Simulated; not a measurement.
# Calculations on SiH6O

## 1. Relaxation

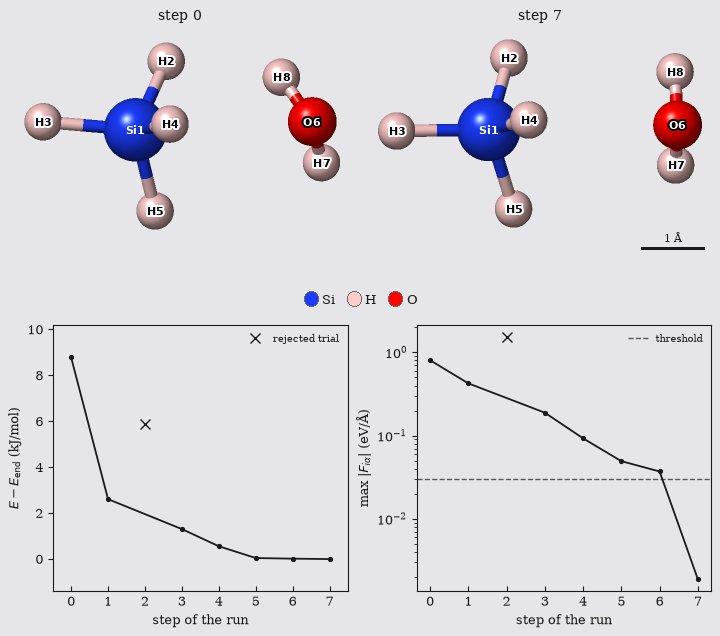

First and last geometry of a relaxation of SiH6O, with the history of the run. The picture is a ball-and-stick view, seen at a tilt.

The run was meant to prepare an end point of a later path (reaction) calculation, from a guessed geometry; whether the relaxed structure still is that end point isn't judged here.

All numbers below come from RKS r2SCANh-D4/6-31G* in the program.

Input file:
```yaml
crystal:
  periodic: [false, false, false]
  atoms:
    - { symbol: Si, position_ang: [0.287783, 0.052221, -0.117702] }
    - { symbol: H, position_ang: [0.126303, -0.053324, 1.340974] }
    - { symbol: H, position_ang: [1.748425, -0.007205, -0.404929] }
    - { symbol: H, position_ang: [-0.24492, 1.338121, -0.616546] }
    - { symbol: H, position_ang: [-0.354751, -1.10929, -0.779692] }
    - { symbol: O, position_ang: [-2.399176, 0.051021, 0.928567] }
    - { symbol: H, position_ang: [-2.70612, -0.852569, 0.780068] }
    - { symbol: H, position_ang: [-1.719743, -0.048674, 1.633061] }
basis:
  gaussian: { orbitals: "6-31G*" }
hamiltonian:
  xc: r2scanh
  dispersion: d4
relax:
  f_tol: 0.03
  max_steps: 50
```

Run as
```bash
dft run input.yaml --threads 1 --pin off --max-ram 2048MiB --backend cpu --events-out ev --progress --plain --runs-dir out
```

> Read the history and describe the run.

It converged. The atom that moves furthest after the best rigid fit is H8 (0.55 Å). Largest moves by element: H 0.55 Å, Si 0.11 Å, O 0.10 Å. Among the contacts that change: O6–H8 0.984 → 0.965 Å, Si1–H2 1.471 → 1.486 Å. Over 6 accepted moves (7 points after the start) the energy falls by 8.78 kJ/mol. The largest force component goes from 0.81 to 0.0019 eV/Å. The line search rejected the trial step at point 2 of the run, counted from 0.

```tsv
step	E − E(0), kJ/mol	largest force component, eV/Å	note
0	0.00	0.8053	
1	-6.17	0.4245	
2	-2.88	1.5203	rejected
3	-7.48	0.1887	
4	-8.22	0.0928	
5	-8.74	0.0494	
6	-8.77	0.0371	
7	-8.78	0.0019
```

## 2. Relaxation

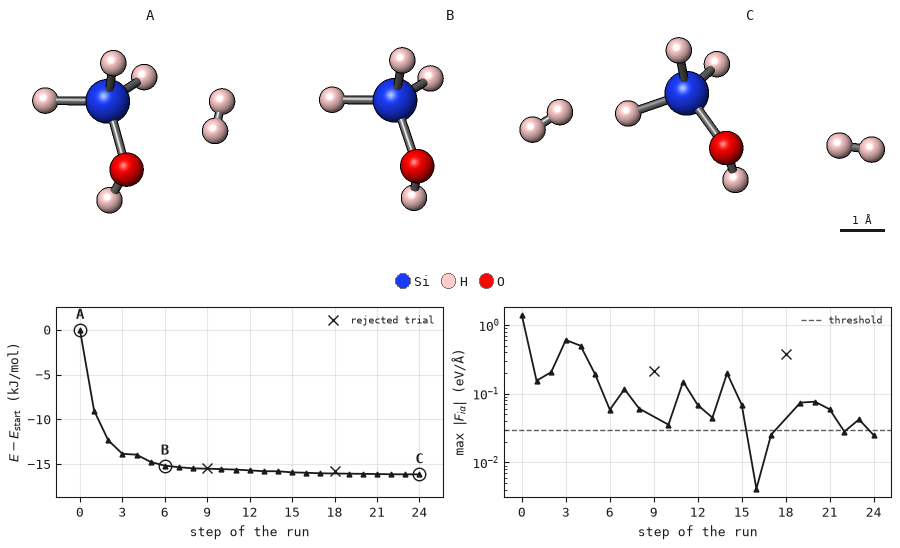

Frames of a relaxation of SiH$_{6}$O, marked on the history of the run. The picture is a ball-and-stick view, seen from a free direction.

The run was meant to prepare an end point of a later path (reaction) calculation, from a guessed geometry; whether the relaxed structure still is that end point isn't judged here.

Theory: RKS r2SCANh-D4/6-31G*.

Input
```yaml
crystal:
  periodic: [false, false, false]
  atoms:
    - { symbol: Si, position_ang: [-0.456471, -0.134799, -0.381115] }
    - { symbol: H, position_ang: [0.06964, 0.694391, 2.100405] }
    - { symbol: H, position_ang: [0.751454, -0.790503, 0.187621] }
    - { symbol: H, position_ang: [-0.215269, 1.320388, -0.497833] }
    - { symbol: H, position_ang: [-0.665456, -0.709854, -1.743706] }
    - { symbol: O, position_ang: [-1.833288, -0.351147, 0.543582] }
    - { symbol: H, position_ang: [-2.300618, -1.177719, 0.381821] }
    - { symbol: H, position_ang: [-0.612191, 0.519543, 2.173025] }
basis:
  gaussian: { orbitals: "6-31G*" }
hamiltonian:
  xc: r2scanh
  dispersion: d4
relax:
  f_tol: 0.03
  max_steps: 50
```

Run as
```bash
dft run input.yaml --threads 1 --pin off --max-ram 2048MiB --backend cpu --events-out ev --progress --plain --runs-dir out
```

### What happens along the run?

Over 22 accepted moves (24 points after the start) the energy falls by 16.1 kJ/mol. Largest force component: 1.4 eV/Å at the start, 0.025 eV/Å at the end. The line search rejected the trial steps at points 9, 18 of the run, counted from 0. The forces were under the threshold at step 16 (counted from 0), but the run went on from there. The atom that moves furthest after the best rigid fit is H2 (1.59 Å). Largest moves by element: H 1.59 Å, Si 0.52 Å, O 0.50 Å. Near-neighbour distances that change, for instance: H2–H8 0.708 → 0.742 Å, Si1–O6 1.673 → 1.662 Å. Among the angles between lasting bonds that change: H5–Si1–O6 109.8° → 112.1°. Among other motions, groups turn about Si1–O6 by about 25°. The run took 25 s on 1 thread of Intel(R) Xeon(R) 6975P-C (Granite Rapids), with other jobs on the host, peak memory 0.13 GiB. From step 0 to 6: H2 moves most (0.93 Å), energy −15.2 kJ/mol. From step 6 to 24: H2 moves most (0.80 Å), energy −0.97 kJ/mol.

```tsv
step	E − E(0), kJ/mol	largest force component, eV/Å	note
0	0.00	1.3882	
1	-9.01	0.1553	
2	-12.33	0.2071	
3	-13.84	0.6082	
4	-13.93	0.5024	
5	-14.74	0.1918	
6	-15.16	0.0587	
7	-15.33	0.1169	
8	-15.46	0.0610	
9	-15.44	0.2118	rejected
10	-15.54	0.0355	
11	-15.60	0.1504	
12	-15.69	0.0685	
13	-15.78	0.0449	
14	-15.79	0.1994	
15	-15.91	0.0691	
16	-15.95	0.0041	
17	-16.01	0.0253	
18	-15.76	0.3815	rejected
19	-16.06	0.0744	
20	-16.07	0.0768	
21	-16.10	0.0594	
22	-16.12	0.0281	
23	-16.13	0.0423	
24	-16.13	0.0250
```

Limits of the set-up: the start holds two separate molecules, 2.2 Å apart at their closest, whose relative position is a soft coordinate.

## 3. Path

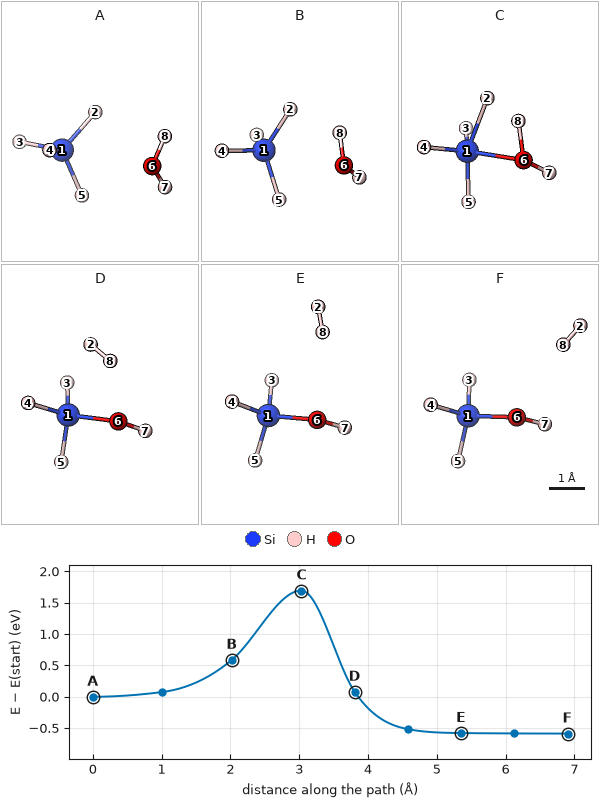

A search for the minimum-energy path of SiH6O, made up at the start of SiH₄ and H₂O by the nudged elastic band. Images are numbered from 0 (start) to 8 (end). Frames A to F are images 0, 2, 3, 4, 6, 8. A ball-and-stick model, seen at a tilt.

The calculation used RKS r2SCANh-D4/6-31G*. Settings: 7 movable images; climbing image; force threshold 0.05 eV/Å; iteration limit 60; starting path through a guess of the saddle point.

Describe the mechanism and the energy profile.

Answer. The energy climbs by 1.70 eV to image 3 and then falls by 2.28 eV, so the end point sits at −0.59 eV. Breaking: O6–H8 (0.97 → 1.14 at the top → 2.60 Å), Si1–H2 (1.49 → 1.76 at the top → 4.49 Å). Forming: H2–H8 (2.68 → 1.15 at the top → 0.74 Å), Si1–O6 (3.07 → 1.89 at the top → 1.66 Å). The band converged in 25 iterations, with a climbing image at the top. At the top, the vibrational analysis gives one imaginary mode (1304i cm⁻¹), as a transition state must have.

Limits of the set-up: the start holds two separate molecules, 2.7 Å apart at their closest, whose relative position is a soft coordinate.

The run took 2.8 min on 1 thread of Intel(R) Xeon(R) 6975P-C (Granite Rapids) (shared host), peak memory 0.12 GiB.
